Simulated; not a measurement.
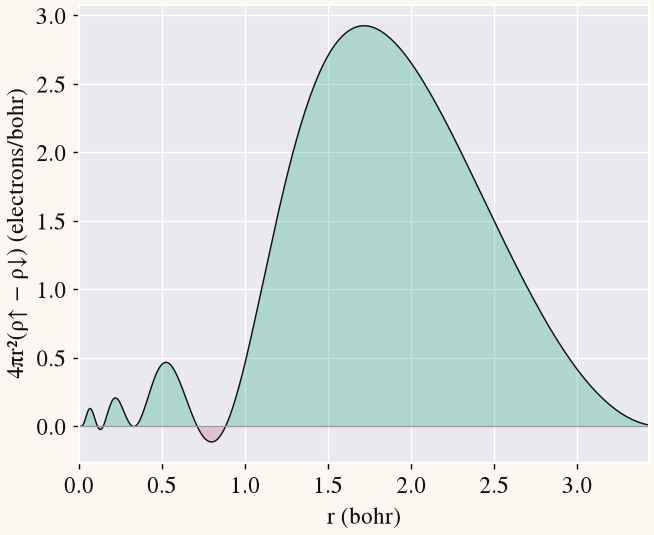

The neutral seaborgium atom; electrons: [Rn] 5f14 6d4 7s2 (high spin). It sits in a hard spherical wall of radius 3.5 bohr. Level of theory: scalar-relativistic Kohn-Sham, LDA (Slater exchange, VWN5 correlation), spin-polarised, spherical densities, point nucleus. Computed with the in-house radial solver.

The plot shows the radial spin density.

Q: Read the plot.

Answer: The curve integrates to 4 unpaired electrons, held by 6d (+4). Its largest value, 2.92 electrons/bohr, lies near r = 1.7 bohr. Regions of the opposite sign hold 0.014 electrons in all, from the polarisation of filled shells.

Time and hardware: the run behind this took 0.48 s on one thread (processor not recorded).
